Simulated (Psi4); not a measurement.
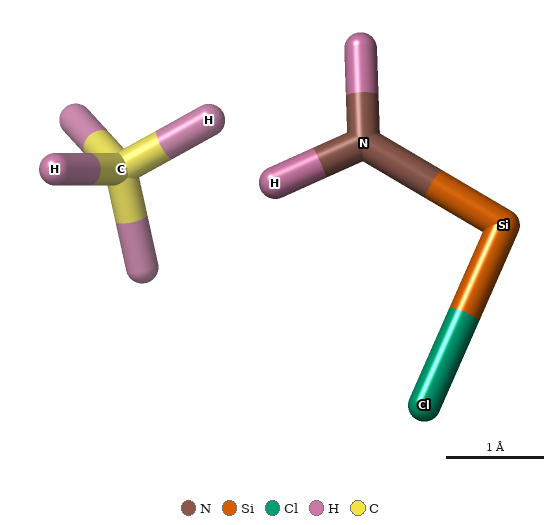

*The structure (stick view, seen at a tilt).*

Bond lengths as drawn: Cl–Si 2.09 Å, C–H 1.08 Å, H–N 1.01 Å and N–Si 1.71 Å.

**CH6ClNSi: interaction calculation**

- system: CH6ClNSi
- method: FNO-CCSD(T)/STO-3G, RHF (Psi4 1.11)

The geometry comes from this level: GFN2-xTB.

**The input (input.in)**
```
memory 1600 MB

molecule dimer {
  0 1
  N     -1.194050    -0.180090     1.268140
  Si    -0.753530    -1.006440     2.693510
  Cl    -0.413800    -2.888390     1.855820
  H     -1.453720     0.791590     1.249890
  H     -1.226150    -0.605140     0.351380
  --
  0 1
  C      1.219490     0.941410    -1.795420
  H      0.923350     1.300930    -0.818400
  H      1.625170     1.761090    -2.374190
  H      0.360940     0.529890    -2.310680
  H      1.973200     0.173450    -1.681280
  units angstrom
  symmetry c1
  no_reorient
  no_com
}

set globals {
  basis       STO-3G
  freeze_core true
  cc_type     df
  scf_type    df
}

e, wfn = energy('fno-ccsd(t)', bsse_type=['cp', 'nocp'], return_wfn=True)
print_variables()
```

Command:
```bash
psi4 input.in input.out -n 1
```

**The program's output**
```
Psi4 1.11 release

  //>>>>>>>>>>>>>>>>>>>>>>>>>>>>>>>>>>>//
  //   ManyBody Setup: N-Body Levels 2 //
  //<<<<<<<<<<<<<<<<<<<<<<<<<<<<<<<<<<<//

    Model chemistry "(auto)" (§A):          5
        Number of 1-body computations:      4 (nocp: 2, cp: 2, vmfc_compute: 0)
        Number of 2-body computations:      1 (nocp: 1, cp: 1, vmfc_compute: 0)
```

**Outcome**

- outcome: refused by the program
- hardware: 1 thread of AMD EPYC (Zen 5), 24 GiB of memory available, shared host

The program refused the input: “Fatal Error: ndocc must be less than nvirt”

The Psi4 run behind this (10 atoms in its input) lasted 2.5 s of wall time on one thread of AMD EPYC 9B45 (Zen 5). The machine was shared with other jobs, which can slow a run.
